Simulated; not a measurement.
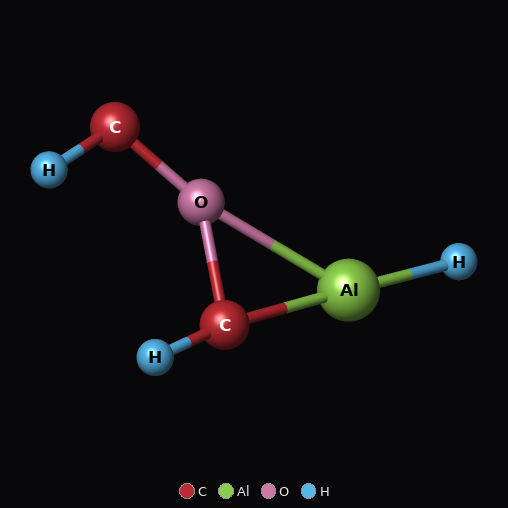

The computed structure is the end point of a PBE0-D4/def2-TZVP optimisation. No frequency run is at hand to confirm it as a minimum. Properties computed with RKS PBE0-D4/def2-TZVPP.

What does the calculation give?

The species is C2H3AlO.
- HOMO energy (Kohn–Sham orbital): −5.71 eV
- LUMO energy (Kohn–Sham orbital): −1.22 eV
- HOMO–LUMO gap: 4.50 eV
- dispersion correction: −10.0 kJ/mol

Run time: the PBE0-D4/def2-TZVPP run behind this (7 atoms in its input) took 1.9 s (wall time) on 2 threads of Arm Neoverse V2. The host was shared, so the time is rough. The program was a development build.
